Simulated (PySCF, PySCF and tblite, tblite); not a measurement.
# C₅H₇B₂N: a path driven as rotation about a bond, and NMR exchange

Aim: the barrier and rate of rotation about a bond in C₅H₇B₂N (`BNBC#CCC#C`), and what it does to NMR lines.

Computed with tblite 0.8.0 (tight binding) and PySCF 2.14.0 (DFT, with response routines of our own); each step states its level. Atoms count from 0 throughout.

## 1. The starting structure

15 atoms, charge 0, multiplicity 1; geometry from: force field or distance geometry start.

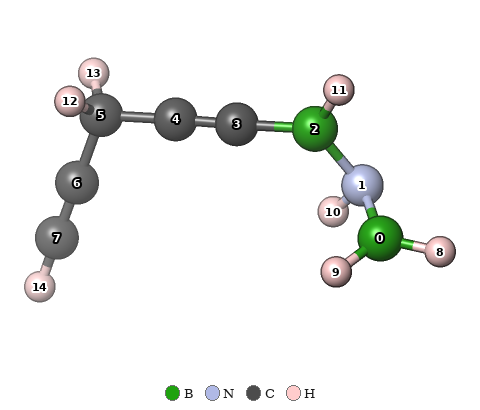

The starting geometry (boron green, nitrogen light blue, carbon dark grey, hydrogen pink), atoms numbered.

## 2. GFN2-xTB relaxation, start minimum

Job settings and geometry (Å):

```
{"job": {"xc": "GFN2-xTB", "basis": "xTB", "kind": "relax"}, "charge": 0, "multiplicity": 1}
B     -2.961500    -0.693000    -1.698000
N     -1.966200    -1.585300    -1.005400
B     -1.663600    -0.989200     0.379100
C     -0.307600    -0.344800     0.675800
C      0.763900     0.143300     0.930100
C      2.061800     0.748400     1.209000
C      2.721800     1.135500    -0.044600
C      3.267200     1.453300    -1.067400
H     -3.969000    -1.154200    -2.113900
H     -2.703500     0.432800    -1.944400
H     -1.086900    -1.556800    -1.564200
H     -2.517300    -0.982900     1.208800
H      1.918800     1.650500     1.854400
H      2.706300     0.015900     1.748500
H      3.731400     1.734600    -1.974500
```

On the command line:

```
> OMP_NUM_THREADS=1 python ens_run.py task.json out
```

This one command runs the whole study; its stages follow in the order run.

The log of the run:

```text
step      E/eV     max force
  0    -531.43779    2.746
  1    -531.59160    1.918
  2    -531.58673    3.498
  3    -531.74699    0.572
  4    -531.76838    0.956
  5    -531.80454    0.805
  6    -531.82462    0.524
  7    -531.85630    0.640
  8    -531.91263    1.091
  9    -531.94697    0.758
 10    -531.98137    0.676
 11    -532.03683    0.988
 12    -532.10097    1.378
 13    -532.17695    1.134
 14    -532.23973    0.605
 15    -532.29152    0.682
 16    -532.35738    1.005
 17    -532.42923    1.147
 18    -532.49668    0.833
 19    -532.49064    1.026
 20    -532.57347    0.865
 21    -532.59576    0.411
 22    -532.62625    0.491
 23    -532.64532    0.502
 24    -532.67953    0.484
 25    -532.71185    0.447
 26    -532.73832    0.344
 27    -532.75152    0.322
 28    -532.76700    0.345
 29    -532.78207    0.351
 30    -532.79545    0.402
 31    -532.80810    0.292
 32    -532.82183    0.237
 33    -532.82884    0.275
 34    -532.83800    0.246
 35    -532.84294    0.212
 36    -532.84655    0.129
 37    -532.84992    0.153
 38    -532.85343    0.192
 39    -532.85629    0.155
 40    -532.85838    0.102
 41    -532.86003    0.087
 42    -532.86127    0.097
 43    -532.86220    0.078
 44    -532.86309    0.086
 45    -532.86426    0.122
 46    -532.86577    0.128
 47    -532.86741    0.137
 48    -532.86899    0.109
 49    -532.87056    0.098
 50    -532.87214    0.100
 51    -532.87377    0.109
 52    -532.87531    0.109
 53    -532.87658    0.088
 54    -532.87776    0.082
 55    -532.87902    0.087
 56    -532.88022    0.093
 57    -532.88126    0.096
 58    -532.88229    0.100
 59    -532.88346    0.096
 60    -532.88481    0.087
 61    -532.88615    0.089
 62    -532.88735    0.078
 63    -532.88850    0.074
 64    -532.88976    0.086
 65    -532.89105    0.102
 66    -532.89210    0.096
 67    -532.89282    0.066
 68    -532.89325    0.079
 69    -532.89353    0.047
 70    -532.89382    0.050
 71    -532.89419    0.119
 72    -532.89444    0.072
 73    -532.89479    0.049
 74    -532.89560    0.060
 75    -532.89611    0.055
 76    -532.89673    0.045
 77    -532.89722    0.061
 78    -532.89777    0.084
 79    -532.89836    0.082
 80    -532.89899    0.058
 81    -532.89951    0.062
 82    -532.89994    0.066
 83    -532.90039    0.073
 84    -532.90088    0.057
 85    -532.90133    0.046
 86    -532.90171    0.051
 87    -532.90203    0.051
 88    -532.90236    0.048
 89    -532.90275    0.043
 90    -532.90315    0.046
 91    -532.90346    0.050
 92    -532.90365    0.034
 93    -532.90378    0.025
 94    -532.90389    0.023
 95    -532.90399    0.027
 96    -532.90409    0.026
 97    -532.90417    0.022
 98    -532.90425    0.022
 99    -532.90433    0.033
100    -532.90443    0.037
101    -532.90452    0.027
102    -532.90459    0.017
103    -532.90463    0.015
104    -532.90466    0.015
105    -532.90469    0.016
106    -532.90473    0.017
107    -532.90478    0.019
108    -532.90483    0.022
109    -532.90488    0.020
110    -532.90494    0.019
111    -532.90501    0.023
112    -532.90511    0.031
113    -532.90526    0.044
114    -532.90545    0.048
115    -532.90568    0.041
116    -532.90589    0.032
117    -532.90607    0.044
118    -532.90623    0.053
119    -532.90639    0.048
120    -532.90653    0.033
121    -532.90665    0.026
122    -532.90672    0.018
123    -532.90677    0.019
124    -532.90681    0.023
125    -532.90686    0.017
126    -532.90689    0.022
127    -532.90691    0.010
128    -532.90692    0.007
129    -532.90693    0.007
130    -532.90694    0.006
131    -532.90694    0.006
132    -532.90694    0.004
133    -532.90695    0.004
134    -532.90695    0.008
135    -532.90695    0.002
```

Wall time 1.2 s (1 thread of Intel Xeon Platinum 8259CL at 2.50GHz, shared host).

The energy fell by 1.469 eV, and the atoms moved 0.73 Å (root mean square).

## 3. Relaxed scan, rotation

Job settings and geometry (Å):

```
{"job": {"xc": "GFN2-xTB", "basis": "xTB", "coordinate": [["t", [8, 0, 1, 2], 0.25], ["t", [8, 0, 1, 10], 0.25], ["t", [9, 0, 1, 2], 0.25], ["t", [9, 0, 1, 10], 0.25]], "kind": "drive"}, "charge": 0, "multiplicity": 1}
B     -3.233427    -1.000412    -1.756625
N     -2.014680    -0.619125    -1.172842
B     -1.623092    -0.712588     0.187091
C     -0.248055    -0.234879     0.589475
C      0.850565     0.146369     0.913178
C      2.175953     0.608812     1.288199
C      2.911729     1.071634     0.123850
C      3.493962     1.445813    -0.851652
H     -4.069593    -1.460634    -1.080758
H     -3.390460    -0.850289    -2.909383
H     -1.319136    -0.225517    -1.794567
H     -2.363833    -1.155529     0.978568
H      2.082358     1.428134     2.010697
H      2.725072    -0.211567     1.765111
H      4.018224     1.777768    -1.697142
```

The log of the run:

```text
point  coordinate     E/eV
  0    104.400     -532.87711
  1    119.000     -532.79141
  2    133.600     -532.65891
  3    148.500     -532.50008
  4    163.900     -532.34793
  5    180.000     -532.27236
  6    196.000     -532.34293
  7    211.400     -532.49664
  8    226.300     -532.65335
  9    241.000     -532.78414
 10    255.500     -532.86874
 11    270.000     -532.89734
```

It took 3.2 s on 1 thread of Intel Xeon Platinum 8259CL at 2.50GHz, shared host.

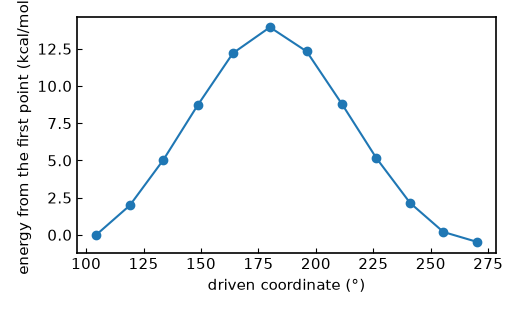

Energy along the scan.

## 4. Nudged elastic band, leg 1

The job, as its differences from that of step 3:

```diff
@@ -1,2 +1,2 @@
-{"job": {"xc": "GFN2-xTB", "basis": "xTB", "coordinate": [["t", [8, 0, 1, 2], 0.25], ["t", [8, 0, 1, 10], 0.25], ["t", [9, 0, 1, 2], 0.25], ["t", [9, 0, 1, 10], 0.25]], "kind": "drive"}, "charge": 0, "multiplicity": 1}
+{"job": {"xc": "GFN2-xTB", "basis": "xTB", "kind": "neb"}, "charge": 0, "multiplicity": 1}
 B     -3.233427    -1.000412    -1.756625
```

The log of the run:

```text
image   E - E0 / eV
  0       0.0000
  1       0.2312
  2       0.6388
  3       0.3283
  4       0.0421
  5       0.0048
  6      -0.0000
```

It took 4.8 s on 1 thread of Intel Xeon Platinum 8259CL at 2.50GHz, shared host.

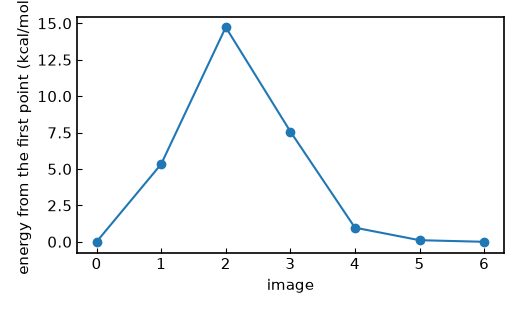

Energy along the band.

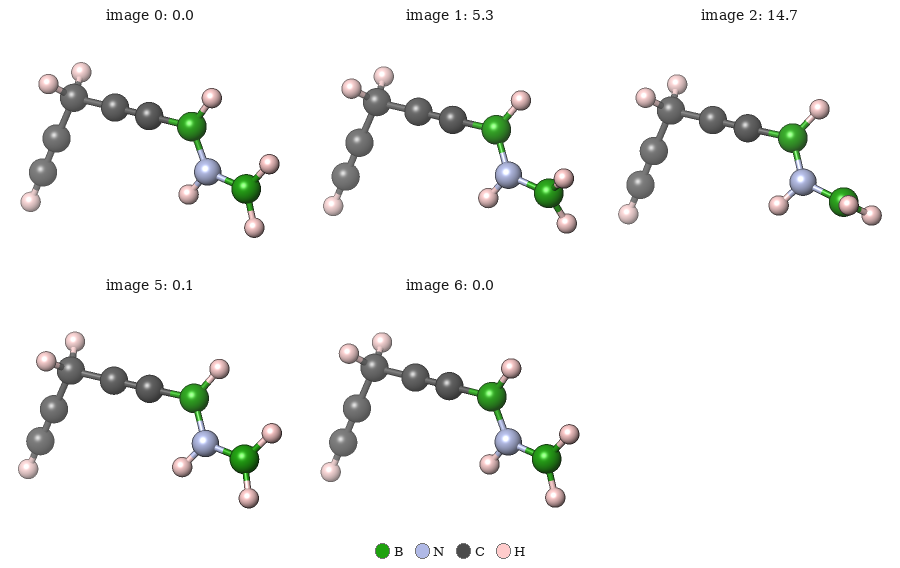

Images along the band, with energies in kcal/mol.

## 5. Saddle search, leg 1

Job settings and geometry (Å):

```
{"job": {"xc": "GFN2-xTB", "basis": "xTB", "kind": "saddle"}, "charge": 0, "multiplicity": 1}
B     -3.283952    -0.948507    -1.527436
N     -2.115388    -0.488665    -0.822845
B     -1.536531    -0.892878     0.376338
C     -0.207127    -0.298102     0.802020
C      0.872630     0.126253     1.130408
C      2.183903     0.628623     1.512880
C      2.918127     1.093308     0.348669
C      3.504614     1.466261    -0.624933
H     -4.323822    -0.426253    -1.361236
H     -3.186879    -1.845841    -2.281650
H     -1.605429     0.216143    -1.339708
H     -2.069129    -1.708899     1.032103
H      2.066652     1.455864     2.222830
H      2.751041    -0.171861     2.002903
H      4.031289     1.794554    -1.470344
```

The log of the run:

```text
step      E/eV     max force
  0    -532.26817   0.0245
  1    -532.27179   0.0615
  2    -532.27003   0.0216
  3    -532.27189   0.0275
  4    -532.27312   0.0505
  5    -532.27385   0.0627
  6    -532.27443   0.0313
  7    -532.27466   0.0446
  8    -532.27489   0.0188
  9    -532.27499   0.0532
 10    -532.27503   0.0190
 11    -532.27516   0.0257
 12    -532.27521   0.0151
 13    -532.27524   0.0064
 14    -532.27525   0.0030
lowest wavenumbers (cm-1): -624.5 28.2 48.6 102.6 122.1 216.8
```

Run time: 5.5 s. Hardware: 1 thread of Intel Xeon Platinum 8259CL at 2.50GHz, shared host; peak memory 0.2 GiB.

Point group Cs; 1 imaginary mode, 624i cm⁻¹, carried by H9, H8, H10. Steps downhill from it reached both ends.

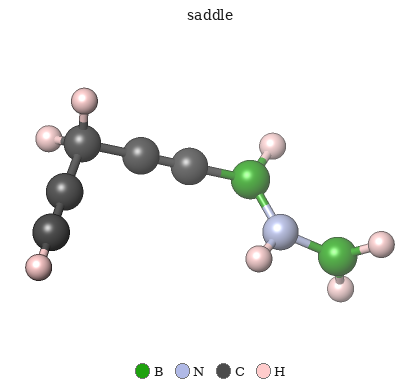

The saddle point.

## 6. Saddle search, other pyramid

Job settings and geometry (Å):

```
{"job": {"xc": "GFN2-xTB", "basis": "xTB", "kind": "saddle"}, "charge": 0, "multiplicity": 1}
B     -3.262576    -0.960011    -1.541709
N     -2.028968    -0.616978    -0.883190
B     -0.878123     0.022101    -1.334595
C      0.275158     0.238867    -0.372791
C      1.194882     0.413807     0.386970
C      2.296692     0.618323     1.315329
C      1.963347     0.102240     2.631750
C      1.660762    -0.331409     3.704773
H     -4.157299    -0.196955    -1.545844
H     -3.368825    -1.997410    -2.085098
H     -2.018023    -0.903097     0.087527
H     -0.813348     0.384576    -2.449895
H      3.190254     0.106137     0.938994
H      2.516943     1.689952     1.389497
H      1.411007    -0.706629     4.651765
```

The log of the run:

```text
step      E/eV     max force
  0    -532.27495   0.0689
  1    -532.27526   0.0036
lowest wavenumbers (cm-1): -624.5 26.9 48.6 102.4 122.1 216.7
```

It took 4.5 s on 1 thread of Intel Xeon Platinum 8259CL at 2.50GHz, shared host; peak memory 0.2 GiB.

Point group Cs; 1 imaginary mode, 624i cm⁻¹, carried by H8, H9, H10. Steps downhill from it reached both ends.

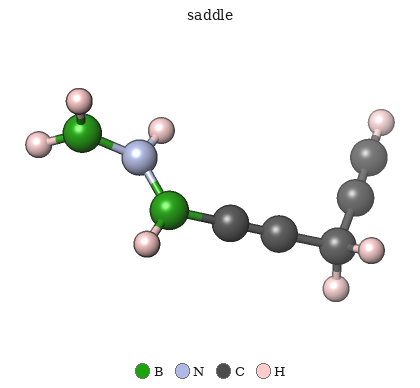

The saddle point.

(Part 1 of 2 ends here.)
